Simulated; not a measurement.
# Two runs on C₂H₅FZn

System: C₂H₅FZn, SMILES C[CH2][Zn][F].
Method of run 1: RKS PBE0-D4/def2-TZVPP.

The geometry comes from this level: PBE0-D4/def2-TZVP. Text and figures count atoms from 1; the logs count them from 0 in places.

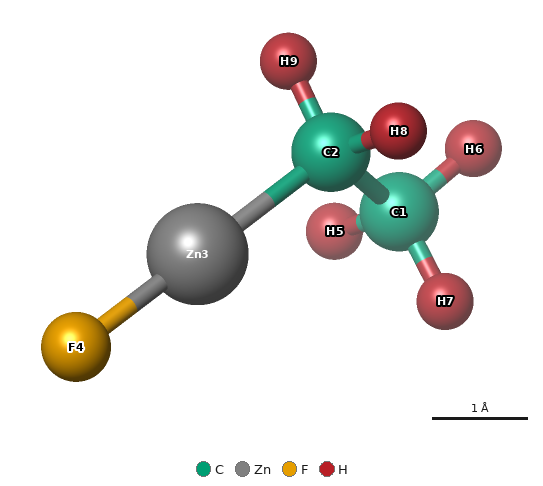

**Figure 1.** The structure as given in the input (ball-and-stick view, seen at a tilt; atoms are numbered from 1 in the order of the input). Sticks mark near contacts. Bond lengths as drawn: C–C 1.53 Å, C–H 1.09 Å, C–Zn 1.93 Å and F–Zn 1.76 Å.

## Input, run 1
```yaml
crystal:
  periodic: [false, false, false]
  atoms:
    - {symbol: C, position_ang: [-0.348242, 1.090720, -0.034207]}
    - {symbol: C, position_ang: [-0.045893, -0.275777, 0.575226]}
    - {symbol: Zn, position_ang: [0.696214, -1.573523, -0.642116]}
    - {symbol: F, position_ang: [1.372678, -2.758467, -1.749047]}
    - {symbol: H, position_ang: [-1.073486, 1.025577, -0.848695]}
    - {symbol: H, position_ang: [-0.765455, 1.771866, 0.714478]}
    - {symbol: H, position_ang: [0.547963, 1.567461, -0.438122]}
    - {symbol: H, position_ang: [0.658525, -0.177658, 1.406930]}
    - {symbol: H, position_ang: [-0.953703, -0.716501, 0.998552]}
basis:
  gaussian: {orbitals: def2-TZVPP}
hamiltonian: {xc: pbe0, dispersion: d4}
output: {orbitals: {seedname: orbitals}}
```

Hardware: 4 CPU threads, shared host.

## Output (run 1)
```
Functional definition: PBE0
  parameter a = 0.25
  parameter kappa = 0.804
  parameter beta = 0.06672455060314922
  exchange = (1 - a)*pbe_x(kappa = kappa, mu = beta*pi^2/3) + a*exact_x
  correlation = pbe_c(beta = beta)
1395 factors; their error is unknown
mean field evaluation 1: about -53271.5114 eV, gradient 7.9e1 eV
mean field evaluation 2: about -53252.8147 eV, gradient 1.4e2 eV
mean field evaluation 4: about -53283.0185 eV, gradient 7.8e0 eV
mean field evaluation 8: about -53283.1235 eV, gradient 1.9e-1 eV
mean field evaluation 16: about -53283.2062 eV, gradient 1.6e-4 eV
mean field -53283.20616118 eV, -1958.1217097691 hartree, gradient 1.6e-5 eV, S^2 0.000000; 0 other end points of the search recorded, 0 dependent functions left out
reference -53283.20619875 eV, -1958.1217111497 hartree; 28, 28 occupied and 199, 199 virtual orbitals, 1395 factors
Total energy: -53283.31565810 eV, -1958.1257337068 hartree
```

For run 2 the input was changed thus:
```diff
-  gaussian: {orbitals: def2-TZVPP}
+  gaussian: {orbitals: def2-SVP}
```

How does run 2 compare with run 1?

The total energy of run 2 is 297.7 kcal/mol higher, which measures the change of settings and not a stability. The HOMO goes from −8.06 to −7.88 eV. The LUMO goes from −0.49 to −0.27 eV. The basis functions go from 227 to 98.

## Output (run 2)
```
Functional definition: PBE0
  parameter a = 0.25
  parameter kappa = 0.804
  parameter beta = 0.06672455060314922
  exchange = (1 - a)*pbe_x(kappa = kappa, mu = beta*pi^2/3) + a*exact_x
  correlation = pbe_c(beta = beta)
978 factors; integrals over basis functions are off by at most 1.5e-3 eV
mean field evaluation 1: about -53260.8305 eV, gradient 6.7e1 eV
mean field evaluation 2: about -53250.1450 eV, gradient 1.0e2 eV
mean field evaluation 4: about -53270.0311 eV, gradient 5.0e0 eV
mean field evaluation 8: about -53270.2966 eV, gradient 5.1e-1 eV
mean field evaluation 16: about -53270.2970 eV, gradient 2.8e-5 eV
mean field -53270.29698975 eV, -1957.6473064692 hartree, gradient 2.8e-5 eV, S^2 0.000000; 0 other end points of the search recorded, 0 dependent functions left out
reference -53270.29702705 eV, -1957.6473078399 hartree; 28, 28 occupied and 70, 70 virtual orbitals, 978 factors
Total energy: -53270.40648640 eV, -1957.6513303970 hartree
```

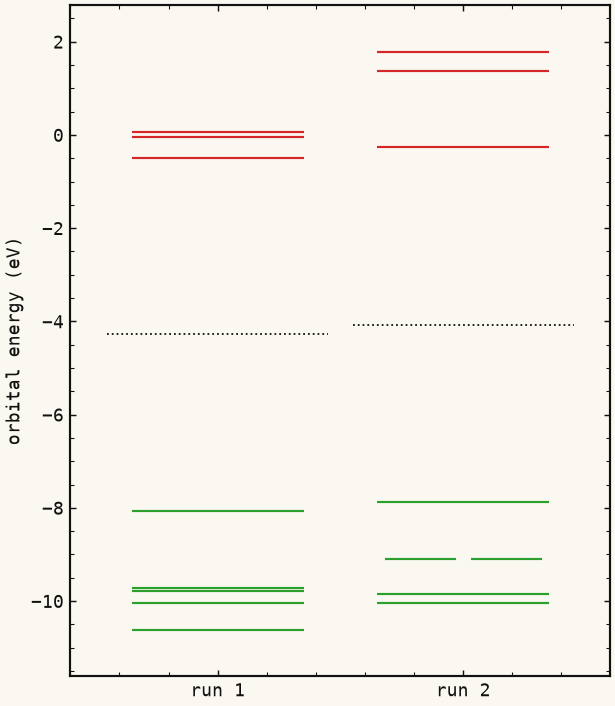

**Figure 2.** The five highest filled and three lowest empty orbital energies of the two runs; the dotted lines part filled from empty levels. The HOMO–LUMO gap is 7.57 eV in run 1 and 7.61 eV in run 2.

## The two runs side by side

| quantity | run 1 | run 2 |
| --- | --- | --- |
| outcome | converged | converged |
| total energy (hartree) | −1958.125734 | −1957.651330 |
| HOMO (eV) | −8.06 | −7.88 |
| LUMO (eV) | −0.49 | −0.27 |
| basis functions | 227 | 98 |
| wall time (shared host) | 2.9 s | 1.5 s |
